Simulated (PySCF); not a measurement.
**C$_{5}$H$_{12}$N (SMILES CC(C)(C)C[NH]) (doublet): density, localisation and related maps**

```xyz
18

C    -0.6302   -0.7968   -1.3231
C    -0.1057   -0.0843   -0.0743
C     0.1086   -1.1072    1.0443
C    -1.1196    0.9732    0.3694
C     1.2352    0.5971   -0.4237
N     1.9186    1.3337    0.5365
H    -1.5807   -1.2815   -1.1110
H    -0.7842   -0.0886   -2.1351
H     0.0718   -1.5575   -1.6589
H     0.5011   -0.6311    1.9410
H     0.8150   -1.8734    0.7305
H    -0.8310   -1.5905    1.3026
H    -2.0638    0.5046    0.6377
H    -0.7567    1.5253    1.2343
H    -1.3038    1.6843   -0.4334
H     1.9436   -0.1658   -0.8004
H     1.1014    1.2610   -1.2976
H     1.4717    1.3038    1.4495
```

Geometry: GFN2-xTB.

Level of theory: PySCF 2.14.0, density-fitted response routines, UKS B3LYP, pcH-1 on C H N, non-relativistic, mean-field spin-orbit, GIAO.

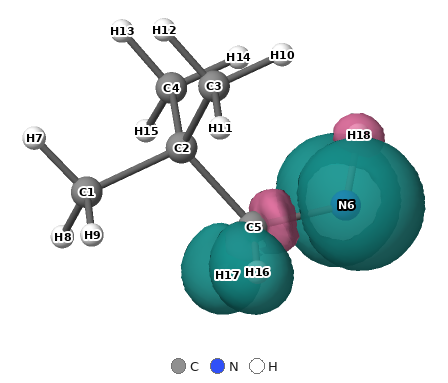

Figure 1. Isosurfaces of the spin density (α minus β) at +0.02 (teal) and −0.02 e/Å³ (pink), seen at a tilt.

Describe the spin distribution.

Answer. The unpaired spin (1 electron) lies mostly on N6 (about 0.8), in electrons by Hirshfeld's partition.

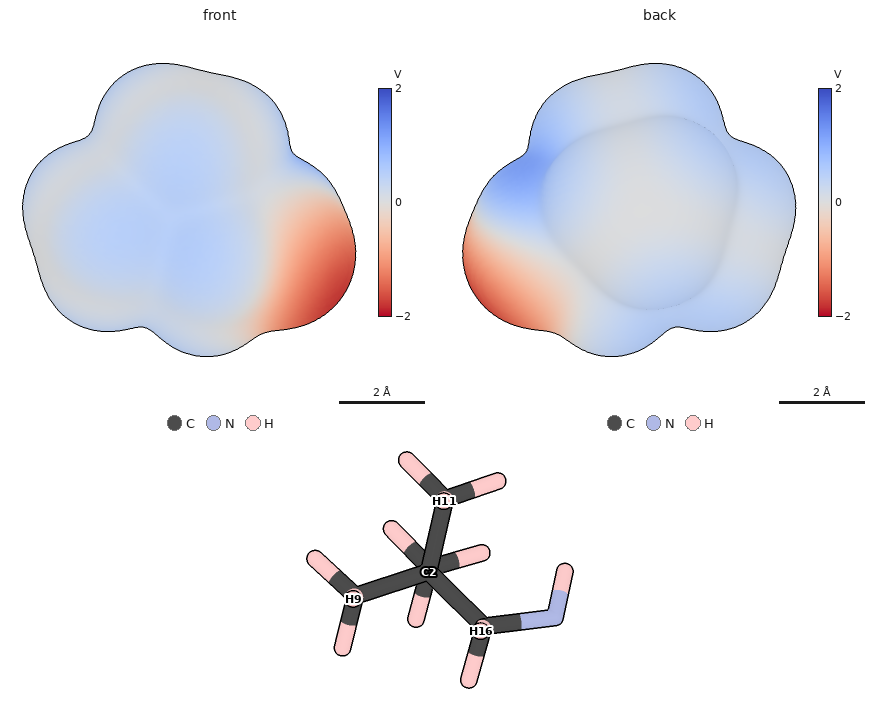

Figure 2. The electrostatic potential painted on the density surface at 0.001 e/bohr³, seen from the front and from behind; the colour scale runs from red (negative) to blue (positive). The bare structure is drawn below in the same view.

Where is the surface potential most negative and most positive?

Answer. The most negative region (about −1.7 V) lies over N6, the most positive (about +1.1 V) over H18. N6 is a likely acceptor of a hydrogen bond.

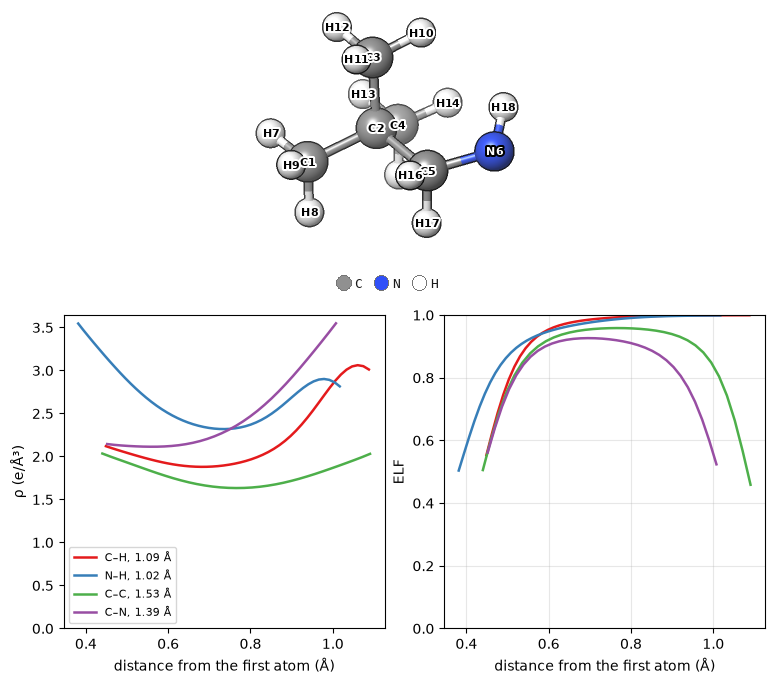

Figure 3. Electron density and ELF along straight lines between neighbouring atoms. The curves leave out the atomic cores. The structure is drawn too.

Compare the contacts.

Answer. C–H (1.09 Å): ρ is about 2 e/Å³ halfway; the ELF climbs to about 1 towards the hydrogen, as it does in any bond to H (a covalent bond by its length).
N–H (1.02 Å): the density is about 2.8 e/Å³ at the midpoint; the ELF climbs to about 1 towards the hydrogen; a covalent bond by its length.
C–C (1.53 Å): ρ is about 1.6 e/Å³ halfway; the ELF peaks at about 0.95 between the atoms, as expected for a shared electron pair.
C–N (1.39 Å): ρ is about 2.2 e/Å³ halfway; the ELF peaks at about 0.95 between the atoms; localised, covalent bonding.

Cost: the PySCF run behind this (18 atoms in its input) took 70 s (wall time) on one thread of Arm Neoverse V1, with a peak memory of 0.97 GiB. The host was shared, so the time is rough.
